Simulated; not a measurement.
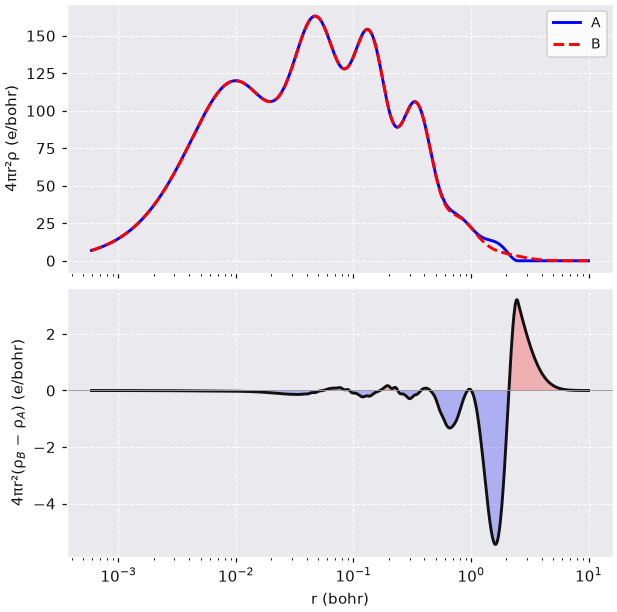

The neutral astatine atom in [Xe] 4f14 5d10 6s2 6p5 was computed in two surroundings: the hard spherical wall at 10 bohr; the hard spherical wall at 2.5 bohr. The calculation used the in-house radial solver at this level: scalar-relativistic Kohn-Sham, PBE, spin-unpolarised, spherical densities, finite nucleus.

The plot shows both radial densities and the radial density of run B less that of run A; on the logarithmic r axis, areas aren't charges.

Question: Assign A and B and describe the change of the density.

Answer: A is the hard spherical wall at 2.5 bohr; B is the hard spherical wall at 10 bohr. B holds 3.8 electrons more than A where the difference is positive (most at r = 2.4 bohr) and 3.8 electrons fewer where it is negative (most at r = 1.6 bohr), with no net change. The tighter surroundings push the outer density inwards. The energy of B less that of A is −216.5 eV.

Run times: of two timed runs behind this, the shorter needed 0.16 s of wall time and the longer 0.17 s, on one thread (processor not recorded).
